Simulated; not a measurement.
# The band structure of honeycomb PN monolayer

Honeycomb PN monolayer; a = 2.716 Å in the plane. The bands below were calculated with the PBE functional (a plane-wave cutoff of 420 eV and 18 × 18 × 1 k-points). Zero is the top of the valence band.

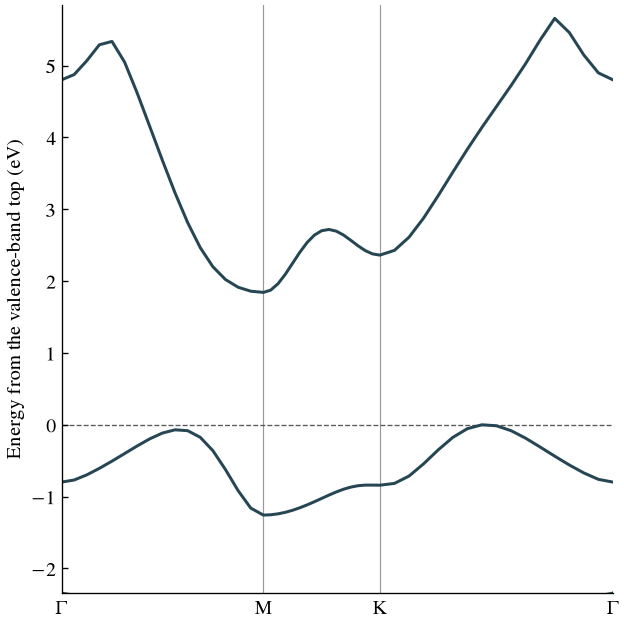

**Where on the path does the valence band peak?** Between K and Γ (about 44 % of the way from K).

**Where is the bottom of the conduction band?** At M.

**Is the gap on this path direct, and how large is it?** Indirect, 1.84 eV; the smallest vertical gap is 2.56 eV.

Gaps from PBE tend to fall short of measured ones, often by a third or more.

The run (SCF, bands and DOS, PBE-D3(BJ), PN, 2 atoms, k-mesh 18×18×1, cutoff 420 eV) took 4.2 s on 2 threads of Arm Neoverse V2, shared host.
